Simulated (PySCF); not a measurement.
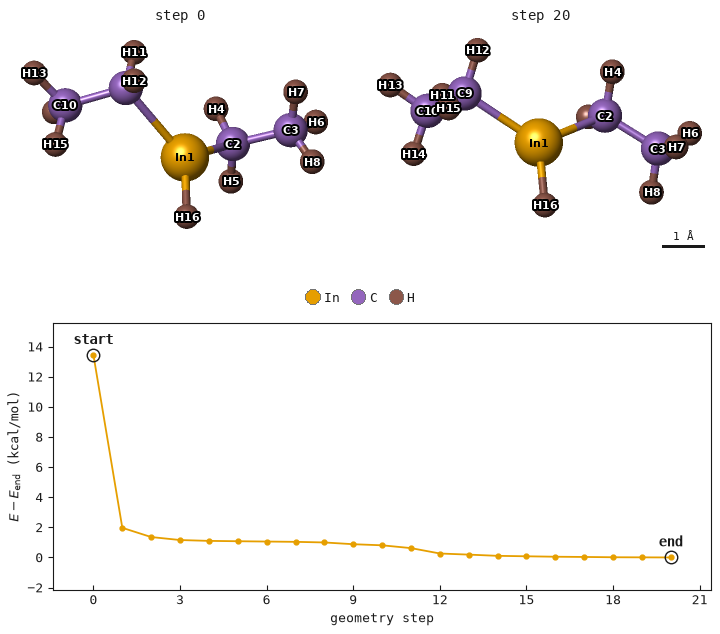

First and last geometry of a relaxation of C4H11In, with the history of the run. The picture is a ball-and-stick view, seen at a tilt.

The start comes from GFN2-xTB. Its atoms were then displaced at random by about 0.03 Å.

Theory: PBE0-D3(BJ)/def2-SVP geometry optimisation, gas phase (PySCF). 

Q: Read the history and describe the run.

A: It converged. H11 moves most after the best rigid fit: 2.04 Å. Largest moves by element: H 2.04 Å, C 0.98 Å, In 0.46 Å. Among the contacts that change: In1–C9 2.377 → 2.184 Å, C10–H13 1.166 → 1.104 Å, C3–H8 1.046 → 1.102 Å, C2–H4 1.154 → 1.104 Å. Among the angles between lasting bonds that change: In1–C2–H4 113.1° → 107.2°, In1–C9–C10 109.9° → 115.6°, C2–In1–H16 124.4° → 119.4°. Among other motions, groups turn about In1–C9 by about 85°, In1–C2 by about 65°. After 20 geometry steps the energy has fallen by 13.4 kcal/mol.

The PBE0-D3(BJ)/def2-SVP geometry optimisation behind this (16 atoms in its input) took 4.6 min (wall time) on one thread of AMD EPYC 7R43, with a peak memory of 0.5 GiB. The host was shared with other jobs.
